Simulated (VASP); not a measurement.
# From one sheet to two: 1T-CdI2 monolayer, part 3 of 6

What are the lattice, gap and band positions of 1T-CdI2 monolayer, and what does a second sheet change?

VASP 6.6.1, plane waves and PAW; the level of theory is named at each step.

So far, least gap on mesh and path (eV): step 4 (potential and states of the slab) 2.35.

## (5) The slab in a field, field -0.1

Level of this step: optB86b-vdW; plane waves and PAW (Cd, I) (VASP).

A field across the slab, with the atoms held, gives the electronic response: the dipole changes linearly with the field, and the energy has a linear term from the slab's own dipole and a quadratic one from its polarisability.

INCAR reads:

```
SYSTEM = CdI2
PREC = Normal
ENCUT = 360
EDIFF = 1E-06
NELM = 120
ISMEAR = 0
SIGMA = 0.03
LREAL = .FALSE.
ALGO = Fast
GGA = MK
AGGAC = 0
LUSE_VDW = .TRUE.
PARAM1 = 0.1234
PARAM2 = 1
LASPH = .TRUE.
NBANDS = 19
LORBIT = 11
LWAVE = .FALSE.
LCHARG = .FALSE.
KPAR = 4
IDIPOL = 3
LDIPOL = .TRUE.
DIPOL = 0.5 0.5 0.5
EFIELD = -0.1
```

POSCAR reads:

```
CdI2
1.0
    4.2308359872      0.0000000000      0.0000000000
   -2.1154179936      3.6640114442      0.0000000000
    0.0000000000      0.0000000000     22.0000000000
Cd I
1 2
Direct
    0.0000000000      0.0000000000      0.5000000000
    0.3333333333      0.6666666667      0.4207051214
    0.6666666667      0.3333333333      0.5792948786
```

KPOINTS reads:

```
Automatic mesh
0
Gamma
9 9 1
0 0 0
```

Potentials, in the order of the species: Cd and I (PBE family, release 64).

The run is started by

```
> mpirun -np 4 vasp_std
```

The program printed:

```text
[... set-up lines as in an earlier step ...]
 entering main loop
       N       E                     dE             d eps       ncg     rms          rms(c)
DAV:   1     0.189814680735E+03    0.18981E+03   -0.73196E+03   456   0.744E+02
DAV:   2     0.188683052893E+02   -0.17095E+03   -0.16606E+03   627   0.185E+02
DAV:   3     0.174410132361E+01   -0.17124E+02   -0.17074E+02   515   0.728E+01
DAV:   4     0.130753411063E+01   -0.43657E+00   -0.43643E+00   663   0.115E+01
DAV:   5     0.130341319239E+01   -0.41209E-02   -0.41208E-02   596   0.115E+00    0.598E+00
RMM:   6     0.163337052032E+01    0.32996E+00   -0.60236E-01   478   0.430E+00    0.501E+00
RMM:   7     0.165589083299E+01    0.22520E-01   -0.27451E-01   549   0.229E+00    0.143E+00
RMM:   8     0.166015803315E+01    0.42672E-02   -0.17770E-02   559   0.936E-01    0.366E-01
RMM:   9     0.165983996593E+01   -0.31807E-03   -0.50332E-03   559   0.351E-01    0.138E-01
RMM:  10     0.165954485416E+01   -0.29511E-03   -0.48912E-04   597   0.154E-01    0.336E-02
RMM:  11     0.165927646102E+01   -0.26839E-03   -0.17495E-04   584   0.866E-02    0.215E-02
RMM:  12     0.165904247819E+01   -0.23398E-03   -0.74969E-05   579   0.404E-02    0.143E-02
RMM:  13     0.165871725135E+01   -0.32523E-03   -0.10754E-04   552   0.396E-02    0.105E-02
RMM:  14     0.165867958491E+01   -0.37666E-04   -0.19444E-05   482   0.152E-02    0.736E-03
RMM:  15     0.165849729949E+01   -0.18229E-03   -0.75852E-05   524   0.257E-02    0.387E-03
RMM:  16     0.165844190756E+01   -0.55392E-04   -0.25049E-05   499   0.159E-02    0.219E-03
RMM:  17     0.165842602466E+01   -0.15883E-04   -0.45217E-06   469   0.998E-03    0.110E-03
RMM:  18     0.165841454502E+01   -0.11480E-04   -0.27331E-06   467   0.611E-03    0.871E-04
RMM:  19     0.165840624115E+01   -0.83039E-05   -0.23604E-06   438   0.508E-03    0.668E-04
RMM:  20     0.165840491774E+01   -0.13234E-05   -0.25829E-07   350   0.214E-03    0.466E-04
RMM:  21     0.165840247700E+01   -0.24407E-05   -0.35908E-07   380   0.228E-03    0.240E-04
RMM:  22     0.165840239077E+01   -0.86226E-07   -0.31099E-08   279   0.110E-03
   1 F= 0.16584024E+01 E0= 0.16584024E+01  d E =-.711214E-17
```

Wall time 55 s (4 MPI ranks of Intel Xeon 6975P-C (Granite Rapids), shared host); peak memory 1.9 GiB; 3.4 min of CPU time.

OUTCAR, selected parts (step 5):

```text
   NELECT =      26.0000    total number of electrons

 dipolmoment           0.000000      0.000000     -0.047216 electrons x Angstroem

 E-fermi :  -3.6054

 k-point     1 :       0.0000    0.0000    0.0000
  band No.  band energies     occupation
    ...
      9      -4.7210      2.00000
     10      -4.0518      2.00000
     11      -4.0518      2.00000
     12      -3.7758      2.00000
     13      -3.7758      2.00000
     14      -0.9993      0.00000
     15       0.7665      0.00000
     16       1.3840      0.00000
     17       1.8914      0.00000
     18       2.4550      0.00000
    ...

Total vdW correction in eV:      5.8318363

  Total        0.0335824      0.0335824     -0.1264273     -0.0000000     -0.0000000      0.0000000
  in kB        0.1577672      0.1577672     -0.5939445     -0.0000000     -0.0000000      0.0000000
  external PRESSURE =      -0.0928034 kB  Pullay stress =       0.0000000 kB

 POSITION                                       TOTAL-FORCE (eV/Angst)
 -----------------------------------------------------------------------------------
      0.00000      0.00000     11.00000         0.000000     -0.000000      0.037347
     -0.00000      2.44267      9.25551         0.000000      0.000000     -0.024571
      2.11542      1.22134     12.74449        -0.000000     -0.000000     -0.012776
 -----------------------------------------------------------------------------------
    total drift:                                0.000000     -0.000001      0.000067

  FREE ENERGIE OF THE ION-ELECTRON SYSTEM (eV)
  ---------------------------------------------------
  free  energy   TOTEN  =         1.6584023908 eV

  energy  without entropy=        1.6584023908  energy(sigma->0) =        1.65840239

Total vdW correction in eV:      5.8318376

 vacuum level on the upper side and lower side of the slab         3.170         1.649

[... 8 parts as in an earlier step ...]

[... 9 further parts left out ...]
```

This step gave:

* electronic steps: 22
* free energy (TOTEN): 1.658 eV
* Fermi energy: -3.605 eV
* dipole moment: 0, 0, -0.04722 e·Å
* gap on the k-mesh: 2.404 eV
* least direct gap on the k-mesh: 2.633 eV

VASP counts the dipole in electrons times Å, so a positive number points the physical dipole along −c. A positive EFIELD is likewise a physical field along −c.

Energy at zero smearing: 1.65840 eV.

## (6) The slab in a field, field 0.1

Changes to INCAR since step 5:

```diff
@@ -23,2 +23,2 @@
 DIPOL = 0.5 0.5 0.5
-EFIELD = -0.1
+EFIELD = 0.1
```

POSCAR is that of step 5.

KPOINTS is that of step 5.

The run is started by

```
> mpirun -np 4 vasp_std
```

The program printed:

```text
[... set-up lines as in an earlier step ...]
 entering main loop
       N       E                     dE             d eps       ncg     rms          rms(c)
DAV:   1     0.189843264182E+03    0.18984E+03   -0.73182E+03   456   0.744E+02
DAV:   2     0.193272276882E+02   -0.17052E+03   -0.16608E+03   621   0.185E+02
DAV:   3     0.174374690076E+01   -0.17583E+02   -0.17537E+02   529   0.734E+01
DAV:   4     0.130636110286E+01   -0.43739E+00   -0.43728E+00   676   0.115E+01
[...]
RMM:  20     0.165840446425E+01   -0.17678E-05   -0.30585E-07   354   0.222E-03    0.344E-04
RMM:  21     0.165840241390E+01   -0.20503E-05   -0.29108E-07   382   0.215E-03    0.222E-04
RMM:  22     0.165840232111E+01   -0.92788E-07   -0.23997E-08   278   0.103E-03
   1 F= 0.16584023E+01 E0= 0.16584023E+01  d E =-.115091E-16
```

Run time: 55 s. Hardware: 4 MPI ranks; peak memory 1.8 GiB; 3.4 min of CPU time.

Parts of OUTCAR (step 6):

```text
  Total        0.0336382      0.0336382     -0.1265139     -0.0000000      0.0000000      0.0000000
  in kB        0.1580295      0.1580295     -0.5943510     -0.0000000      0.0000000      0.0000000
  external PRESSURE =      -0.0927640 kB  Pullay stress =       0.0000000 kB

 POSITION                                       TOTAL-FORCE (eV/Angst)
 -----------------------------------------------------------------------------------
      0.00000      0.00000     11.00000        -0.000000      0.000000     -0.037351
     -0.00000      2.44267      9.25551         0.000000     -0.000000      0.012774
      2.11542      1.22134     12.74449         0.000000     -0.000000      0.024576
 -----------------------------------------------------------------------------------
    total drift:                               -0.000000      0.000001     -0.000082

  FREE ENERGIE OF THE ION-ELECTRON SYSTEM (eV)
  ---------------------------------------------------
  free  energy   TOTEN  =         1.6584023211 eV

  energy  without entropy=        1.6584023211  energy(sigma->0) =        1.65840232

[... 2 parts as in an earlier step ...]

[... 1 further part left out ...]
[key lines of the parts left out:]
E-fermi :  -3.6067
```

This step gave:

| Item | Value |
| --- | --- |
| Fermi energy | -3.607 eV |
| dipole moment | 0, 0, 0.04722 e·Å |

Energy at zero smearing: 1.65840 eV.

## (7) With spin-orbit coupling

This step: optB86b-vdW, spin-orbit coupling; plane waves and PAW (Cd, I) (VASP 6.6.1).

For heavy elements spin-orbit coupling shifts the highest filled levels.

Changes to INCAR since step 6:

```diff
@@ -15,4 +15,7 @@
 LASPH = .TRUE.
-NBANDS = 19
-LORBIT = 11
+LNONCOLLINEAR = .TRUE.
+MAGMOM = 0 0 0 0 0 0 0 0 0
+NBANDS = 38
+GGA_COMPAT = .FALSE.
+LSORBIT = .TRUE.
 LWAVE = .FALSE.
@@ -23,2 +26 @@
 DIPOL = 0.5 0.5 0.5
-EFIELD = 0.1
```

POSCAR is that of step 6.

KPOINTS is that of step 6.

KPOINTS_OPT reads:

```
Line mode
14
Line-mode
Reciprocal
  0.00000000   0.00000000   0.00000000 GAMMA
  0.50000000   0.00000000   0.00000000 M

  0.50000000   0.00000000   0.00000000 M
  0.33333333   0.33333333   0.00000000 K

  0.33333333   0.33333333   0.00000000 K
  0.00000000   0.00000000   0.00000000 GAMMA
```

The run is started by

```
> mpirun -np 4 vasp_ncl
```

The program printed:

```text
[... set-up lines as in an earlier step ...]
 entering main loop
       N       E                     dE             d eps       ncg     rms          rms(c)
DAV:   1     0.191467200065E+03    0.19147E+03   -0.70740E+03   912   0.745E+02
DAV:   2     0.216838953274E+02   -0.16978E+03   -0.16252E+03  1250   0.191E+02
DAV:   3     0.163902986401E+01   -0.20045E+02   -0.19936E+02  1054   0.739E+01
DAV:   4     0.102325874800E+01   -0.61577E+00   -0.61513E+00  1220   0.133E+01
DAV:   5     0.101314142345E+01   -0.10117E-01   -0.10116E-01  1164   0.193E+00    0.737E+00
RMM:   6     0.133235235247E+01    0.31921E+00   -0.58933E-01   941   0.429E+00    0.565E+00
RMM:   7     0.135741315595E+01    0.25061E-01   -0.15095E-01  1096   0.174E+00    0.321E+00
RMM:   8     0.134955820954E+01   -0.78549E-02   -0.40737E-02  1134   0.118E+00    0.696E-01
RMM:   9     0.135641994561E+01    0.68617E-02   -0.87671E-03  1081   0.480E-01    0.268E-01
RMM:  10     0.135647852167E+01    0.58576E-04   -0.24972E-03  1083   0.217E-01    0.162E-01
RMM:  11     0.135604265506E+01   -0.43587E-03   -0.79510E-04  1114   0.140E-01    0.526E-02
RMM:  12     0.135595593281E+01   -0.86722E-04   -0.93820E-05  1129   0.580E-02    0.269E-02
RMM:  13     0.135569360853E+01   -0.26232E-03   -0.87787E-05  1186   0.507E-02    0.155E-02
RMM:  14     0.135549848289E+01   -0.19513E-03   -0.65485E-05  1058   0.298E-02    0.607E-03
RMM:  15     0.135547525348E+01   -0.23229E-04   -0.10071E-05  1006   0.136E-02    0.474E-03
RMM:  16     0.135532936801E+01   -0.14589E-03   -0.39789E-05  1095   0.212E-02    0.526E-03
RMM:  17     0.135520984591E+01   -0.11952E-03   -0.49422E-05  1100   0.214E-02    0.577E-03
RMM:  18     0.135518039495E+01   -0.29451E-04   -0.70865E-06  1014   0.951E-03    0.505E-03
RMM:  19     0.135514500039E+01   -0.35395E-04   -0.14625E-05  1078   0.154E-02    0.222E-03
RMM:  20     0.135514280166E+01   -0.21987E-05   -0.43753E-07   882   0.331E-03    0.111E-03
RMM:  21     0.135513700854E+01   -0.57931E-05   -0.93775E-07   921   0.459E-03    0.531E-04
RMM:  22     0.135513111454E+01   -0.58940E-05   -0.14893E-06   926   0.511E-03    0.399E-04
RMM:  23     0.135512994894E+01   -0.11656E-05   -0.14019E-07   742   0.166E-03    0.248E-04
RMM:  24     0.135512558598E+01   -0.43630E-05   -0.12238E-06   900   0.410E-03    0.945E-05
RMM:  25     0.135512533377E+01   -0.25221E-06   -0.69252E-08   627   0.115E-03
   1 F= 0.13551253E+01 E0= 0.13551253E+01  d E =-.739900E-12  mag=    -0.0000     0.0000     0.0000
 Start KPOINTS_OPT (optional k-point list driver)
k-point batch [1-12\42]
       N       E                     dE             ncg
DAV:   1    -0.568245226087E+03   -0.30947E+04      912
DAV:   2    -0.255051688620E+04   -0.19823E+04     1230
DAV:   3    -0.279721704144E+04   -0.24670E+03     1028
DAV:   4    -0.280553429084E+04   -0.83172E+01     1232
DAV:   5    -0.280569188437E+04   -0.15759E+00     1230
DAV:   6    -0.280569636491E+04   -0.44805E-02     1264
DAV:   7    -0.280569654676E+04   -0.18185E-03     1270
DAV:   8    -0.280569655391E+04   -0.71495E-05     1000
DAV:   9    -0.280569655432E+04   -0.41135E-06      788
[...]
k-point batch [37-42\42]
       N       E                     dE             ncg
DAV:   1     0.253869302364E+04   -0.66966E+03      464
DAV:   2     0.157679021079E+04   -0.96190E+03      610
DAV:   3     0.145794232552E+04   -0.11885E+03      540
DAV:   4     0.145439123710E+04   -0.35511E+01      578
DAV:   5     0.145432060299E+04   -0.70634E-01      638
DAV:   6     0.145431850308E+04   -0.20999E-02      598
DAV:   7     0.145431843279E+04   -0.70294E-04      632
DAV:   8     0.145431843029E+04   -0.24944E-05      476
DAV:   9     0.145431843016E+04   -0.13275E-06      372
```

Wall time 3 min (4 MPI ranks); peak memory 3.3 GiB.

OUTCAR, selected parts (step 7):

```text
   k-points           NKPTS =     12   k-points in BZ     NKDIM =     12   number of bands    NBANDS=     38

   NELECT =      26.0000    total number of electrons

 E-fermi :  -3.2954

 k-point     1 :       0.0000    0.0000    0.0000
  band No.  band energies     occupation
    ...
     22      -4.0745      1.00000
     23      -3.6866      1.00000
     24      -3.6866      1.00000
     25      -3.4278      1.00000
     26      -3.4278      1.00000
     27      -0.9694      0.00000
     28      -0.9694      0.00000
     29       0.7668      0.00000
     30       0.7668      0.00000
     31       1.5813      0.00000
    ...

Total vdW correction in eV:      5.8312747

  Total        0.1008722      0.1008722     -0.0599619     -0.0000000     -0.0000000      0.0000000
  in kB        0.4738885      0.4738885     -0.2816957     -0.0000000     -0.0000000      0.0000000
  external PRESSURE =       0.2220271 kB  Pullay stress =       0.0000000 kB

 POSITION                                       TOTAL-FORCE (eV/Angst)
 -----------------------------------------------------------------------------------
      0.00000      0.00000     11.00000        -0.000000      0.000000     -0.000000
     -0.00000      2.44267      9.25551        -0.000000     -0.000000     -0.025470
      2.11542      1.22134     12.74449         0.000000      0.000000      0.025470
 -----------------------------------------------------------------------------------
    total drift:                               -0.000000      0.000000      0.000000

  FREE ENERGIE OF THE ION-ELECTRON SYSTEM (eV)
  ---------------------------------------------------
  free  energy   TOTEN  =         1.3551253338 eV

  energy  without entropy=        1.3551253338  energy(sigma->0) =        1.35512533

Total vdW correction in eV:      5.8312731

 vacuum level on the upper side and lower side of the slab         1.780         1.780

 Spin-Orbit-Coupling matrix elements
 Ion:    1  E_soc:     -0.0557993
 Ion:    2  E_soc:     -0.2795344
 Ion:    3  E_soc:     -0.2795344

[... 8 parts as in an earlier step ...]

[... 8 further parts left out ...]
```

Numbers from this step:

- electronic steps: 25
- free energy (TOTEN): 1.355 eV
- Fermi energy: -3.295 eV
- least gap on mesh and path: 2.032 eV
- least direct gap on mesh and path: 2.412 eV
- dipole moment: 0, 0, 0 e·Å

On-site spin-orbit energy by atom:

```csv
atom,on-site spin-orbit energy (eV)
Cd1,-0.056
I2,-0.280
I3,-0.280
```

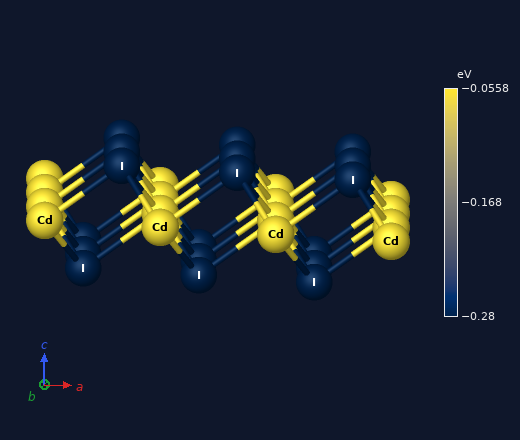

Atoms coloured by on-site spin-orbit energy. 3×3×1 cells are drawn. Some periodic images of atoms are drawn too.

Electronic bands along the path, in eV, zero at the valence-band top; v1 is the highest filled band, c1 the lowest empty one:

```csv
point,v4,v3,v2,v1,c1,c2,c3,c4
Γ,-0.26,-0.26,0.00,0.00,2.46,2.46,4.19,4.19
M,-1.09,-1.09,-0.38,-0.38,2.03,2.03,4.71,4.71
K,-1.03,-1.03,-0.88,-0.88,2.63,2.63,5.61,5.61
Γ,-0.26,-0.26,0.00,0.00,2.46,2.46,4.19,4.19
```

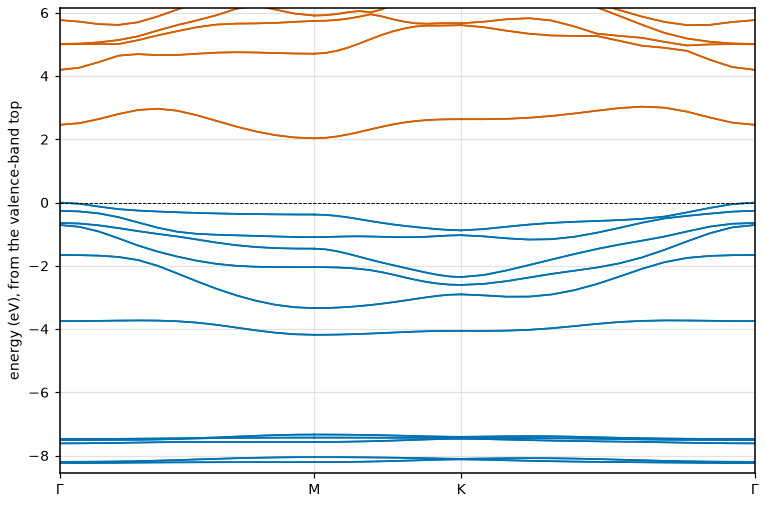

Electronic bands along the path; lines of filled and empty bands in two colours.

(Continued in part 4 of 6.)

[Lines on the potential files, build, host, timing and source positions are cut from VASP's logs without a mark.]

[Logs are printed without paths, hosts, clocks, repeated set-up lines and the standing remarks that a program may print on its own settings, such as how far it seeks lower states.]

[Hosts, paths, dates, database ids (printed as entryN), source tags and the programs' standing remarks are cut or masked in the printed files.]

[Runs that stopped without an error message from VASP are left out.]

[In band tables of VASP the shares of atoms and orbitals are scaled to a sum of 1 inside the atoms' spheres.]
